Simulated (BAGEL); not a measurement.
# SiH3O3 (SMILES [O][SiH](O)O) at ROHF/def2-SVPD (density fitting with qzvpp-jkfit)

What is the energy change on altering one bond length of SiH3O3 at ROHF/def2-SVPD (density fitting with qzvpp-jkfit)? 

The calculation is run with BAGEL 1.2.2.

6 further runs of the same task are left out: 5 that didn't finish, 1 set aside as unsound or not needed.

## Step 1: Starting point

SiH3O3: 7 atoms, total charge 0, spin state doublet. SMILES: `[O][SiH](O)O`. Geometry: relaxed at PBE0-D4/def2-TZVP. This is one conformer, not always the lowest.

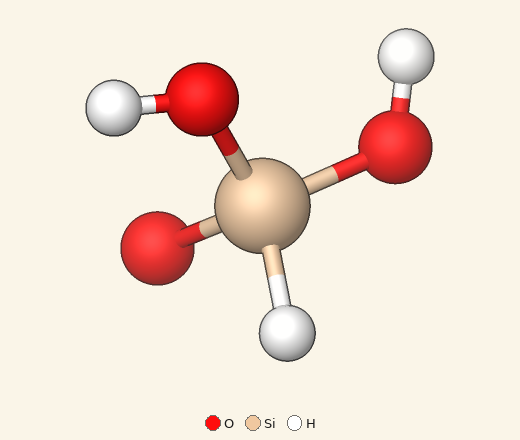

The structure, seen from a chosen angle (oxygen red, silicon light orange, hydrogen white).

## Step 2: The energy at ROHF/def2-SVPD (density fitting with qzvpp-jkfit)

The input, input.json:

```json
{ "bagel": [

{
  "title": "molecule",
  "basis": "def2-svpd.json",
  "df_basis": "qzvpp-jkfit",
  "angstrom": true,
  "geometry": [
    { "atom": "O", "xyz": [      -1.574100,      -0.944300,       0.000300 ] },
    { "atom": "Si", "xyz": [      -0.294400,       0.091400,       0.191600 ] },
    { "atom": "O", "xyz": [       0.802600,      -0.313200,       1.317400 ] },
    { "atom": "O", "xyz": [       0.528900,       0.254900,      -1.211400 ] },
    { "atom": "H", "xyz": [      -1.048200,       1.278500,       0.661900 ] },
    { "atom": "H", "xyz": [       1.628500,      -0.696500,       1.017400 ] },
    { "atom": "H", "xyz": [       0.018000,       0.261100,      -2.022700 ] }
  ]
},

{
  "title": "rohf",
  "nopen": 1
},

{
  "title": "print",
  "file": "orbitals.molden",
  "orbitals": true
}

]}
```

The basis set def2-SVPD is read from a file made from the Basis Set Exchange's data (not shown).

Run with:

```
$ BAGEL_NUM_THREADS=1 BAGEL input.json > input.out
```

Standard output:

```text
* using 1 threads per process

  ===============================================================
  ===============================================================

  *** Geometry ***

  { "atom" : "O", "xyz" : [     -2.974618,     -1.784468,      0.000567 ] },
  { "atom" : "Si", "xyz" : [     -0.556335,      0.172721,      0.362072 ] },
  { "atom" : "O", "xyz" : [      1.516694,     -0.591862,      2.489525 ] },
  { "atom" : "O", "xyz" : [      0.999476,      0.481691,     -2.289214 ] },
  { "atom" : "H", "xyz" : [     -1.980811,      2.416015,      1.250810 ] },
  { "atom" : "H", "xyz" : [      3.077419,     -1.316194,      1.922607 ] },
  { "atom" : "H", "xyz" : [      0.034015,      0.493407,     -3.822349 ] },

  Number of auxiliary basis functions:      413

  Since a DF basis is specified, we compute 2- and 3-index integrals:
    o Being stored without compression. Storage requirement is 0.045 GB

  Number of basis functions:      117
  Number of electrons      :       41

    * METHOD: MOLECULE                             0.16

  *** Open-shell HF ***

  === Nuclear Repulsion ===
   177.6984390754

      * DIIS with orbital gradients will be used.

  === ROHF iteration (def2-svpd.json) ===
      0       -514.43553947          0.05390926           0.12
      1       -514.64082956          0.05084439           0.12
      2       -514.78304965          0.03690498           0.12
      3       -515.05817445          0.00654842           0.12
      4       -515.07875367          0.00366848           0.12
      5       -515.09045773          0.00165568           0.12
      6       -515.09445108          0.00089274           0.12
      7       -515.09610954          0.00075119           0.12
      8       -515.09796391          0.00052468           0.12
      9       -515.09901493          0.00033830           0.12
     10       -515.09960322          0.00014165           0.12
     11       -515.09971162          0.00006359           0.13
     12       -515.09972050          0.00003039           0.13
     13       -515.09971986          0.00001956           0.13
     14       -515.09972094          0.00001740           0.12
     15       -515.09972163          0.00001674           0.12
     16       -515.09972255          0.00001628           0.13
     17       -515.09972456          0.00001542           0.12
     18       -515.09972912          0.00001237           0.12
     19       -515.09973363          0.00000806           0.13
     20       -515.09973702          0.00000845           0.12
     21       -515.09973694          0.00000765           0.13
     22       -515.09973748          0.00000572           0.12
     23       -515.09973828          0.00000350           0.12
     24       -515.09973868          0.00000130           0.13
     25       -515.09973857          0.00000059           0.12
     26       -515.09973860          0.00000039           0.13
     27       -515.09973859          0.00000024           0.12
     28       -515.09973859          0.00000021           0.13
     29       -515.09973859          0.00000017           0.12
     30       -515.09973859          0.00000014           0.12
     31       -515.09973859          0.00000010           0.12
     32       -515.09973859          0.00000008           0.12
     33       -515.09973859          0.00000007           0.13
     34       -515.09973859          0.00000005           0.12
     35       -515.09973859          0.00000005           0.12
     36       -515.09973859          0.00000004           0.12
     37       -515.09973859          0.00000003           0.12
     38       -515.09973859          0.00000002           0.12
     39       -515.09973859          0.00000001           0.12
     40       -515.09973859          0.00000001           0.12
    * SCF iteration converged.

    * S^2 (ROHF) is 0.7500

    * Permanent dipole moment:
           (   -0.377427,    -0.111160,     0.653864) a.u.

    * METHOD: ROHF                                 5.21

    * METHOD: PRINT                                0.02

  ===============================================================
```

It took 5.7 s on 1 thread of Arm Neoverse V2, shared host; peak memory 0.14 GiB.

## Step 3: The distorted shape at the same level

The input, job.json:

```json
{ "bagel": [

{
  "title": "molecule",
  "basis": "def2-svpd.json",
  "df_basis": "qzvpp-jkfit",
  "angstrom": true,
  "geometry": [
    { "atom": "O", "xyz": [   -0.669535,   -2.368827,   -0.564063 ] },
    { "atom": "Si", "xyz": [    0.610165,   -1.333127,   -0.372763 ] },
    { "atom": "O", "xyz": [    1.707165,   -1.737727,    0.753037 ] },
    { "atom": "O", "xyz": [    1.433465,   -1.169627,   -1.775763 ] },
    { "atom": "H", "xyz": [   -1.048200,    1.278500,    0.661900 ] },
    { "atom": "H", "xyz": [    2.533065,   -2.121027,    0.453037 ] },
    { "atom": "H", "xyz": [    0.922565,   -1.163427,   -2.587063 ] }
  ]
},
{ "title": "rohf", "nopen": 1 },
{ "title": "print", "file": "orbitals.molden", "orbitals": true }

]}
```

The basis set def2-SVPD is read from a file made from the Basis Set Exchange's data (not shown).

Run with:

```
$ BAGEL_NUM_THREADS=1 BAGEL job.json > job.out
```

Standard output:

```text
* using 1 threads per process

  ===============================================================
  ===============================================================

  *** Geometry ***

  { "atom" : "O", "xyz" : [     -1.265238,     -4.476434,     -1.065925 ] },
  { "atom" : "Si", "xyz" : [      1.153045,     -2.519245,     -0.704420 ] },
  { "atom" : "O", "xyz" : [      3.226074,     -3.283828,      1.423034 ] },
  { "atom" : "O", "xyz" : [      2.708856,     -2.210275,     -3.355706 ] },
  { "atom" : "H", "xyz" : [     -1.980811,      2.416015,      1.250810 ] },
  { "atom" : "H", "xyz" : [      4.786799,     -4.008160,      0.856116 ] },
  { "atom" : "H", "xyz" : [      1.743395,     -2.198558,     -4.888841 ] },

  Number of auxiliary basis functions:      413

  Since a DF basis is specified, we compute 2- and 3-index integrals:
    o Being stored without compression. Storage requirement is 0.045 GB

  Number of basis functions:      117
  Number of electrons      :       41

    * METHOD: MOLECULE                             0.16

  *** Open-shell HF ***

  === Nuclear Repulsion ===
   172.9423807684

      * DIIS with orbital gradients will be used.

  === ROHF iteration (def2-svpd.json) ===
      0       -514.33179511          0.05520423           0.12
      1       -514.30718156          0.06495757           0.12
      2       -514.43629321          0.05302031           0.12
      3       -514.95289491          0.00452024           0.12
      4       -514.95822547          0.00245131           0.12
      5       -514.95971124          0.00059594           0.12
      6       -514.95994176          0.00019653           0.12
      7       -514.95997818          0.00010029           0.12
      8       -514.95998782          0.00004952           0.12
      9       -514.95998888          0.00003241           0.12
     10       -514.95998946          0.00001305           0.12
     11       -514.95998939          0.00000730           0.12
     12       -514.95998942          0.00000405           0.12
     13       -514.95998944          0.00000236           0.12
     14       -514.95998945          0.00000135           0.12
     15       -514.95998946          0.00000061           0.12
     16       -514.95998946          0.00000042           0.12
     17       -514.95998946          0.00000018           0.12
     18       -514.95998946          0.00000010           0.12
     19       -514.95998946          0.00000006           0.12
     20       -514.95998946          0.00000004           0.12
     21       -514.95998946          0.00000002           0.12
     22       -514.95998946          0.00000001           0.12
     23       -514.95998946          0.00000001           0.12
    * SCF iteration converged.

    * S^2 (ROHF) is 0.7500

    * Permanent dipole moment:
           (   -1.204234,    -1.411460,     0.323629) a.u.

    * METHOD: ROHF                                 3.04

    * METHOD: PRINT                                0.02

  ===============================================================
```

It took 3.6 s on 1 thread of Arm Neoverse V2, shared host; peak memory 0.14 GiB.

## Step 4: Results

Level: ROHF/def2-SVPD (density fitting with qzvpp-jkfit).

```
                                                          quantity          value
                                         first shape: total energy  -515.09974 Eh
                                        first shape: dipole moment         1.94 D
                                                 first shape: ⟨S²⟩          0.750
                                     distorted shape: total energy  -514.95999 Eh
                                    distorted shape: dipole moment         4.79 D
                                             distorted shape: ⟨S²⟩          0.750
energy change with the Si2–H5 bond stretched from 1.483 to 3.262 Å       3.803 eV
```

With the Si2–H5 bond stretched from 1.483 to 3.262 Å the energy rises by 3.80 eV (367 kJ/mol). The first shape isn't relaxed at this level, so the change isn't measured from a minimum.
